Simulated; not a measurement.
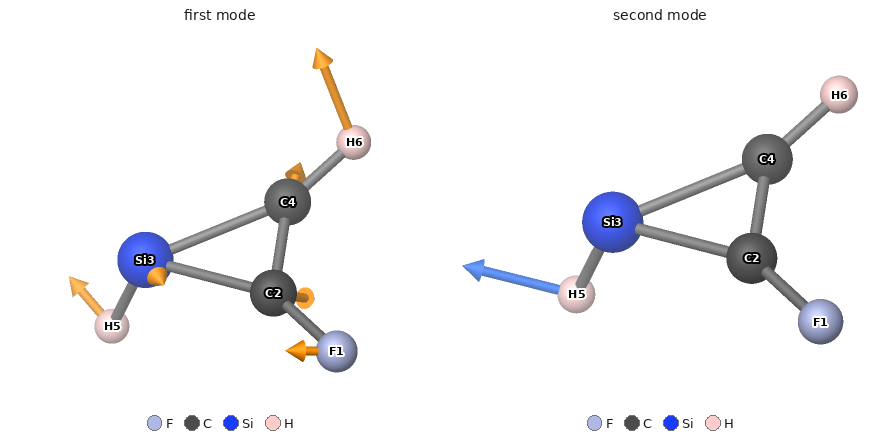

The system is C2H2FSi, spin multiplicity 2; the picture shows the reference structure; its two panels give the patterns of the first and the second mode as arrows. The first coordinate is: normal mode 2 (363 cm⁻¹); the second: normal mode 5 (703 cm⁻¹). Nothing is relaxed (straight displacements along the two mass-weighted modes). The grid has 13 × 13 points. Energies are in kJ/mol, from the lowest grid point. Computed with an electronic-structure code, UKS PBE0-D4/def2-SVP.

Its coordinates:

```xyz
6

F    -1.4830   -1.4540   -0.1058
C    -0.5576   -0.5289   -0.2016
Si    1.0079    0.1814   -0.7904
C    -0.3853    0.6933    0.3105
H     2.3243   -0.2726   -0.1931
H    -0.9063    1.3807    0.9804
```

Range: normal mode 2 (363 cm⁻¹) from −1.490 to 1.490 amu½·Å; normal mode 5 (703 cm⁻¹) from −0.495 to 0.495 amu½·Å.

What will the energy surface look like?

The lowest grid point is at normal mode 2 (363 cm⁻¹) = 0.000 amu½·Å, normal mode 5 (703 cm⁻¹) = 0.000 amu½·Å. It is the only kind of minimum in the scanned range. The highest grid point, normal mode 2 (363 cm⁻¹) = −1.490 amu½·Å, normal mode 5 (703 cm⁻¹) = −0.495 amu½·Å, lies 97 kJ/mol above the lowest.

| normal mode 5 (703 cm⁻¹) ↓, normal mode 2 (363 cm⁻¹) → | −1.490 | −1.242 | −0.994 | −0.745 | −0.497 | −0.248 | 0.000 | 0.248 | 0.497 | 0.745 | 0.994 | 1.242 | 1.490 |
| --- | --- | --- | --- | --- | --- | --- | --- | --- | --- | --- | --- | --- | --- |
| 0.495 | 84 | 63 | 47 | 35 | 28 | 24 | 23 | 25 | 30 | 39 | 51 | 69 | 91 |
| 0.413 | 78 | 56 | 40 | 29 | 21 | 17 | 16 | 17 | 22 | 31 | 43 | 60 | 82 |
| 0.330 | 73 | 51 | 35 | 23 | 15 | 11 | 10 | 11 | 16 | 24 | 36 | 53 | 75 |
| 0.248 | 69 | 47 | 31 | 19 | 11 | 7 | 5 | 7 | 12 | 19 | 31 | 48 | 69 |
| 0.165 | 66 | 45 | 28 | 16 | 8 | 4 | 2 | 4 | 8 | 16 | 28 | 44 | 65 |
| 0.083 | 65 | 43 | 27 | 15 | 7 | 2 | 1 | 2 | 6 | 14 | 26 | 42 | 63 |
| 0.000 | 65 | 43 | 26 | 14 | 6 | 1 | 0 | 1 | 6 | 14 | 25 | 41 | 62 |
| −0.083 | 66 | 44 | 27 | 15 | 7 | 2 | 1 | 2 | 7 | 14 | 26 | 42 | 63 |
| −0.165 | 69 | 47 | 29 | 17 | 9 | 4 | 2 | 4 | 8 | 16 | 28 | 44 | 65 |
| −0.248 | 74 | 51 | 33 | 21 | 12 | 7 | 6 | 7 | 11 | 19 | 31 | 47 | 69 |
| −0.330 | 80 | 57 | 39 | 26 | 17 | 12 | 10 | 11 | 16 | 24 | 36 | 52 | 73 |
| −0.413 | 88 | 64 | 46 | 33 | 24 | 18 | 16 | 17 | 22 | 29 | 41 | 58 | 79 |
| −0.495 | 97 | 73 | 55 | 41 | 32 | 26 | 24 | 25 | 29 | 37 | 48 | 65 | 86 |

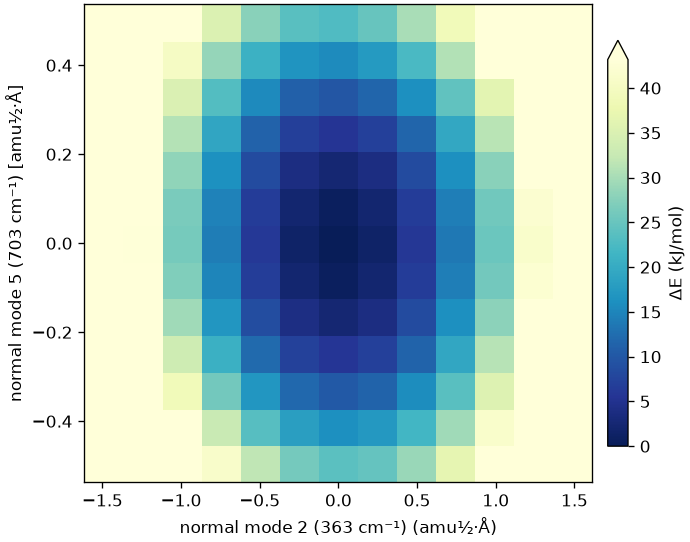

In the figure: one coloured cell a grid point, one colour for all values above the top of the scale.

Time for the 169 points that were run: 12 min on 1 thread of Intel(R) Xeon(R) Platinum 8375C CPU @ 2.90GHz (Ice Lake), on a shared host.
